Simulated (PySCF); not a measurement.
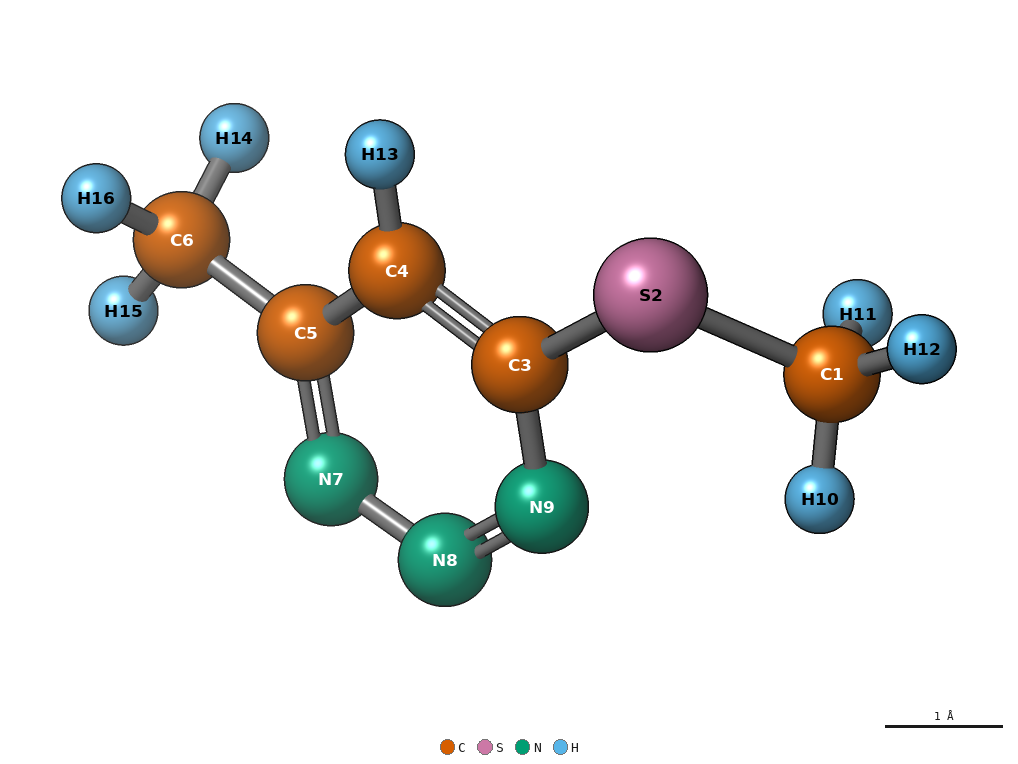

Orthographic view with a scale bar. Geometry: an image of a reaction path computed with GFN2-xTB, not a minimum.

Give an XYZ file in the frame of the picture: x to the right, y up, z towards the viewer, origin at the mean of the atomic positions.

```xyz
16
C5H7N3S
C    3.03  -0.32   1.29
S    1.48   0.36   1.94
C    0.36  -0.24   0.73
C   -0.69   0.56   0.29
C   -1.47   0.03  -0.72
C   -2.53   0.83  -1.40
N   -1.25  -1.22  -1.14
N   -0.28  -1.91  -0.67
N    0.55  -1.45   0.21
H    2.93  -1.39   1.12
H    3.25   0.19   0.36
H    3.80  -0.11   2.02
H   -0.83   1.56   0.69
H   -2.08   1.70  -1.88
H   -3.02   0.22  -2.15
H   -3.26   1.18  -0.68
```

The PBE0/pcSseg-1 NMR shielding run behind this (16 atoms in its input) took 26 s of wall time on one thread of AMD EPYC 7B13, with a peak memory of 0.88 GiB. The host was shared with other jobs.
